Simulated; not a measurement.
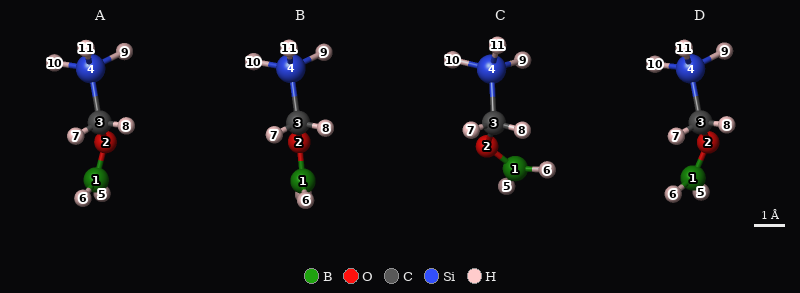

4 geometries from a converged minimum-energy path of CH₇BOSi, shuffled. Style: ball-and-stick. Shown from a free direction.

These are results of RKS PBE-D4/6-31G*, not measurements. Settings: 9 movable images; climbing image; force threshold 0.03 eV/Å; iteration limit 60; starting path through a guess of the saddle point.

Question: Which of them lies highest in energy?

Answer: B. In order along the path, whose images run from 0 to 10: C (image 0, 0.000 eV), B (image 5, +0.071 eV), A (image 7, +0.042 eV), D (image 8, +0.021 eV). The motion is a rotation about the O2–C3 bond by about 135°. No bond forms or breaks between the ends. Among the angles between lasting bonds that change up to the highest image: O2–C3–H7 107.5° → 109.9°.

Wall times: PBE-D4/6-31G* vibrational analysis, 94 s; PBE-D4/6-31G* path search (11 atoms), 5.7 min. They ran on one thread (processor not recorded). Each time covers all that its run computed. The program was a development build.
